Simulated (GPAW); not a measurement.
# Carbon nanotube (4, 4); one C replaced by B: one junction, three ways to compute it

The conductance of a carbon nanotube (4, 4); one C replaced by B at zero bias, for electrons of each energy, on one geometry (GPAW), by PBE and SZP basis; PBE and SZ basis; revPBE and SZP basis. SZ, SZP and DZP are atomic-orbital bases of growing size. The atoms stand where they were built, without relaxation. Both spins are treated alike.

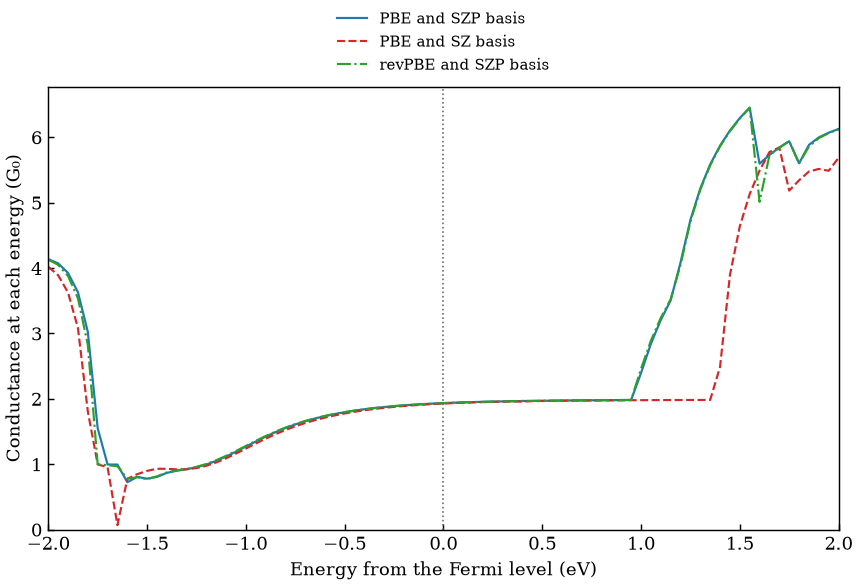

```
                 run  conductance at the Fermi level (G₀ = 2e²/h)
   PBE and SZP basis                                         1.94
    PBE and SZ basis                                         1.93
revPBE and SZP basis                                         1.94
```

At the Fermi level the conductances lie within 1 % of each other. The largest difference from the first one anywhere in the window is 3.6 G₀. Peaks and dips narrower than the step between energies can be missed or misdrawn.

Wall times in the study that this comes from, which may hold more runs than are used here (GPAW, transmission, BC191, 192 atoms, k-mesh 1×1×3, transverse mesh 1×1), all on 1 thread of Arm Neoverse V1, shared host:

| level | basis | wall time |
| --- | --- | --- |
| PBE, LCAO | szp(dzp) | 42 min |
| PBE, LCAO | sz(dzp) | 6.8 min |
| revPBE, LCAO | szp(dzp) | 42 min |
